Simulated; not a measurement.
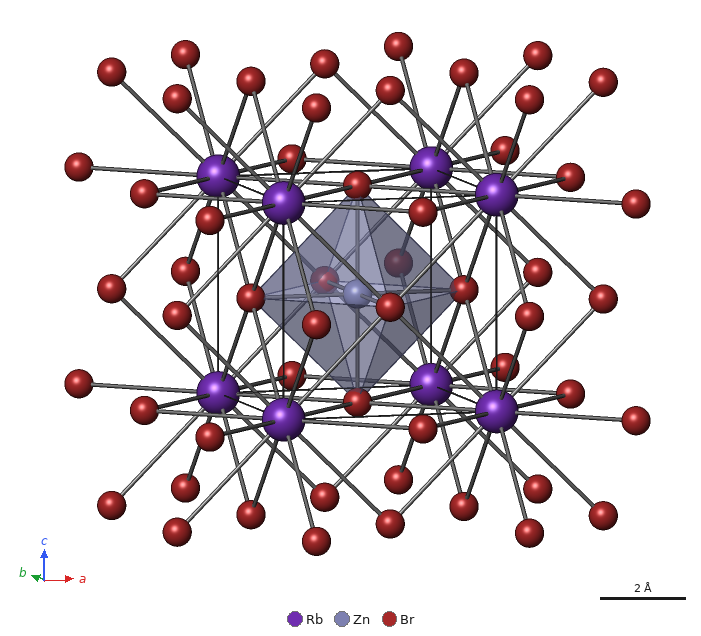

This polyhedral model is shown slightly off an axis. Thin lines show the conventional unit cell, with boundary atoms drawn in all their periodic places. Some atoms of the next cells are drawn as well.

RbZnBr3, space group P4/mmm (No. 123), a = 5.249 Å, b = 5.249 Å, c = 5.144 Å, α = 90.00°, β = 90.00°, γ = 90.00°. It goes back to a structure type filled with these elements by a generator (whether the compound takes this form wasn't checked). The cell was then strained or its atoms displaced on purpose. It was run through an electronic-structure code as a DFT input.

This one geometry was computed with an electronic-structure code (DFT, plane waves, PAW) at three levels of theory: PBE, HSE06 and r2SCAN. It was relaxed with r2SCAN and then strained.

Question: How does the band gap change with the level of theory?

Answer: PBE: a gap of 0.23 eV, indirect; r2SCAN: a gap of 0.81 eV, indirect; HSE06: a gap of 1.44 eV, indirect.

Question: Collect the results in a table.

Answer:
| level | cutoff (eV) | k-mesh of the run's cell | gap (eV) | pressure (GPa) |
| --- | --- | --- | --- | --- |
| PBE | 420 | 6×6×6 | 0.23 | 2.0 |
| HSE06 | 420 | 4×4×4 | 1.44 | 1.3 |
| r2SCAN | 500 | 6×6×6 | 0.81 | 0.8 |

Gaps are taken on the k-mesh, the band path or extra points of each run.

Wall time of the runs with 5 atoms in the input: PBE single point, 2.9 s; r2SCAN single point, 5.6 s; HSE06 single point, 57 s. They ran on 2 threads (processor not recorded). Launch command: `dft run input.yaml --threads 2 --pin off --max-ram 2211MiB --backend cpu --events-out ev --progress --plain --runs-dir out`. The times give a sense of scale, and aren't a controlled comparison. The program was a development build.
